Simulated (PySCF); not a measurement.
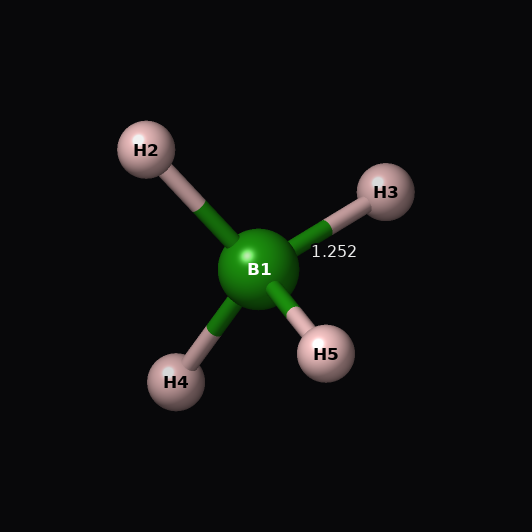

Bond lengths are marked in Å; every bond is drawn as one stick. State: charge −1, singlet. Computed geometry: PBE0-D3(BJ)/def2-SVP optimisation. No frequency run is at hand to confirm it as a minimum.

Question: Assign a bond order to each marked bond.

Answer: B1–H3 single. This is one Lewis structure.

Question: Write the SMILES.

Answer: [BH4-]

Timing: the PBE0-D3(BJ)/def2-SVP geometry optimisation behind this (5 atoms in its input) took 1.1 s of wall time on one thread (processor not recorded).
